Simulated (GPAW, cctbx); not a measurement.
# ZrIr: deformation density and structure factors from DFT

Question: by how much does bonding change the X-ray structure factors of ZrIr, how firmly does DFT give the change, and what does a routine refinement make of it?

The structure was built from the caesium chloride structure type, with a starting volume within about 10 % of a database entry's, and then relaxed; it need not be the stable form. All numbers below are calculated.

## 1. Find the equilibrium geometry

The density hangs on the geometry, so cell and atoms are relaxed first, with the symmetry held. The cutoff is set higher than for the density because stress converges slowly with plane waves.

Settings: GPAW 26.7.0, PBE, 570 eV, 6×6×6 k-points, Fermi–Dirac width 0.1 eV, BFGS to 0.03 eV/Å.

```text
cell
1.0
     3.261515682    0.000000000    0.000000000
     0.000000000    3.261515682    0.000000000
     0.000000000    0.000000000    3.261515682
Zr Ir
1 1
Direct
0.000000000 0.000000000 0.000000000
0.500000000 0.500000000 0.500000000
```

```console
$ OMP_NUM_THREADS=1 gpaw python run.py > gpaw.log
```

```text
BFGS:    0      -18.372022        0.911241
BFGS:    1      -18.399862        0.457696
BFGS:    2      -18.410072        0.018514
cell  3.3044 3.3044 3.3044  90.00 90.00 90.00
volume 36.082 A^3, largest force 0.000 eV/A, largest stress 0.16 GPa
```

After 2 steps the volume has changed by +4.0 % and the energy by -0.038 eV; the largest stress left is 0.16 GPa. It took 50 s on 1 core of Intel(R) Xeon(R) Processor @ 2.80GHz (Skylake/Cascade Lake) (shared host), peak memory 0.18 GiB.

Relaxed structure: Pm-3m (no. 221), a = 3.3044 Å, b = 3.3044 Å, c = 3.3044 Å, α = 90.00°, β = 90.00°, γ = 90.00°.

```csv
atom,mult.,x,y,z
Ir1,1,1/2,1/2,1/2
Zr1,1,0,0,0
```

## 2. The all-electron density

X-rays see the whole electron density, so the PAW density is rebuilt with its core regions. Subtracting spherical free atoms from the same code cancels the cores and leaves the deformation density Δρ, the part due to bonding.

Settings: PBE, 450 eV, 7×7×7 k-points, Fermi–Dirac width 0.1 eV; primitive cell of 2 atoms.

```console
$ OMP_NUM_THREADS=1 gpaw python run.py > gpaw.log
```

```text
|iter:   1|       0s |  -18.542081 | +0.18 |       |
|iter:   2|       1s |  -18.465189 | -2.03 | -1.36 |
|iter:   3|       3s |  -18.264778 | -1.79 | -1.42 |
...
|iter:   7|       9s |  -18.266394c| -5.27 | -3.27 |
|iter:   8|      10s |  -18.266376c| -6.15 | -3.75 |
|iter:   9|      11s |  -18.266372c| -7.57c| -4.56c|
```

```text
grid (36, 36, 36)  electrons 117.000  moved by bonding 0.404 e
deformation density beyond 0.5 A of the nuclei: max 0.069, min -0.147 e/A^3
atom        x       y       z   Voronoi charge  moment
Ir1    0.5000  0.5000  0.5000     -0.204       0.00
Zr2    0.0000  0.0000  0.0000      0.204       0.00
mean inner potential of superposed free atoms 30.717 V
total magnetic moment 0.000 muB
```

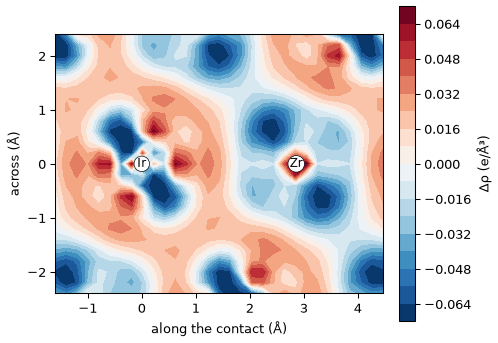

Deformation density in a plane through the shortest contact of the Ir atom at the origin; red gains electrons, blue loses them.

Ir gains most (-0.20 e) and Zr loses most (+0.20 e), as electronegativity suggests. Along the shortest contact from the Ir atom at the map's origin, Ir–Zr at 2.86 Å, Δρ is +0.03 e/Å³ at the midpoint and highest, +0.07, 0.66 Å from Ir (points within 0.5 Å of a nucleus left out): little piles up between the atoms. At the midpoints of other shortest contacts it is +0.02 (Ir–Ir, 3.30 Å) and -0.01 (Zr–Zr, 3.30 Å) e/Å³. Point values carry grid noise of about 0.01 e/Å³. The run needed 9 iterations, 23 s.

## 3. Structure factors

The Fourier components of Δρ, added to those of the free atoms, give the static X-ray structure factors; the Mott–Bethe relation turns them into the Fourier components V of the potential that fast electrons feel.

```text
static structure factors of the conventional cell: F in electrons, V (Mott-Bethe) in volts
   h  k  l      d  |F| table  |F| free   |F| DFT   change   |V| free  |V| DFT  change %
   0  1  0  3.3044    35.336    35.290    35.437    0.147     2.372    2.168     -8.6
   0  1  1  2.3366    94.849    94.741    94.593   -0.148    15.438   15.540      0.7
   1  1  1  1.9078    31.831    31.778    31.700   -0.078     2.414    2.450      1.5
   0  2  0  1.6522    84.589    84.533    84.413   -0.119    11.259   11.300      0.4
   0  2  1  1.4778    29.515    29.435    29.384   -0.051     2.099    2.113      0.7
   1  2  1  1.3490    77.607    77.606    77.672    0.067     9.107    9.092     -0.2
   0  2  2  1.1683    72.391    72.391    72.439    0.048     7.735    7.726     -0.1
   1  2  2  1.1015    26.122    26.072    26.081    0.009     1.684    1.683     -0.1
   0  3  0  1.1015    26.122    26.072    26.024   -0.048     1.684    1.692      0.4
   0  3  1  1.0449    68.260    68.238    68.189   -0.049     6.764    6.771      0.1
   1  3  1  0.9963    24.776    24.754    24.737   -0.017     1.544    1.546      0.1
   2  2  2  0.9539    64.845    64.796    64.830    0.035     6.034    6.030     -0.1
   0  3  2  0.9165    23.611    23.608    23.603   -0.005     1.429    1.429      0.0
```

The largest X-ray change is -0.15 e on 011, 0.2 % of |F|. For electrons V goes as (Z − F)/g², so a change of F counts against Z − F, which is small at low angle and wherever the atoms' terms cancel: |V| of 010 moves by -8.6 % (2.37 to 2.17 V) against +0.4 % in |F|. The last three rows change by 0.04 e or less, against 0.15 e at the top: the effect is concentrated at low angle. The tabulated Hartree–Fock atoms differ from the free DFT atoms by up to 0.11 e, so the choice of reference atom matters too.

## 4. Which functional?

The same geometry is run with other functionals, to see whether the bonding signal is larger than the spread between approximations. Free atoms are LDA for LDA and PBE otherwise. Any other changed setting is in the row's label.

| run | ΔF 011 (e) | ΔF 010 (e) | ΔF 020 (e) | q(Ir) (e) | moved (e) | time |
| --- | --- | --- | --- | --- | --- | --- |
| PBE | -0.148 | +0.147 | -0.119 | -0.204 | 0.404 | 23 s |
| LDA | -0.143 | +0.151 | -0.129 | -0.209 | 0.392 | 22 s |
| RPBE | -0.145 | +0.151 | -0.114 | -0.209 | 0.412 | 23 s |

At the base's settings ΔF(011) spans -0.148 to -0.143 e, a spread of 3 % of the PBE value; over the three listed reflections the spread is at most 13 %, so sign and size hold across the functionals. Times are from shared hosts.

## 5. What a spherical-atom refinement makes of it

Routine crystallography fits spherical atoms. To see the bias, intensities are simulated from tabulated atoms plus the DFT change ΔF, so that bonding alone can misfit (1646 reflections of the full sphere, merged to the counts below, to 0.45 Å, 1.5 % proportional noise plus counting noise, assumed isotropic U as listed, Δρ smeared by the mean U) and refined with cctbx over different ranges.

| range | data | R1 | GooF | U Ir1 (true 0.0026) | U Zr1 (true 0.0033) | largest shift (Å) | Δρ max, min (e/Å³) |
| --- | --- | --- | --- | --- | --- | --- | --- |
| all data | 65 | 0.0017 | 0.91 | 0.0026 | 0.0033 | 0.0000 | 0.20, -0.26 |
| low resolution, d > 0.84 | 14 | 0.0019 | 1.08 | 0.0025 | 0.0033 | 0.0000 | 0.09, -0.12 |
| high order, d < 0.75 | 45 | 0.0014 | 0.86 | 0.0026 | 0.0033 | 0.0000 | 0.20, -0.22 |
| occupancies free, d > 0.7 | 23 | 0.0020 | 1.07 | 0.0026 | 0.0033 | 0.0000 | 0.17, -0.14 |

With all data GooF is 0.91, so at this noise the bonding hardly shows; the top residual peak, near noise level, lies 1.20 Å from Ir and 1.66 Å from Zr. No U is off by more than 3 s.u. at low resolution. Symmetry fixes every coordinate, so the shifts are zero by construction. With Ir1 held at 1 and the scale free, the other occupancies refine to Zr1 1.000(0.002), within three s.u. of full.

## 6. Answer

Bonding moves 0.40 e in the primitive cell of ZrIr and changes the structure factors of the conventional cell in the table above by at most 0.15 e (011, 0.2 %), and among reflections above 2 % of the strongest by up to 0.4 % (010). The shortest bond, Ir–Zr, has Δρ = +0.03 e/Å³ at its midpoint. At the base's settings ΔF(011) spans -0.148 to -0.143 e, a spread of 3 % of the PBE value; over the three listed reflections the spread is at most 13 %, so sign and size hold across the functionals. With all data GooF is 0.91, so at this noise the bonding hardly shows. Limits: static density, frozen cores, no spin–orbit coupling.

[Outputs are excerpts: Python notices, other lines and further rows are left out; steps that failed or that the build refused (PBEsol, TPSS) are not shown.]

[Logs are printed without paths, hosts, clocks, repeated set-up lines and the standing remarks that a program may print on its own settings, such as how far it seeks lower states.]
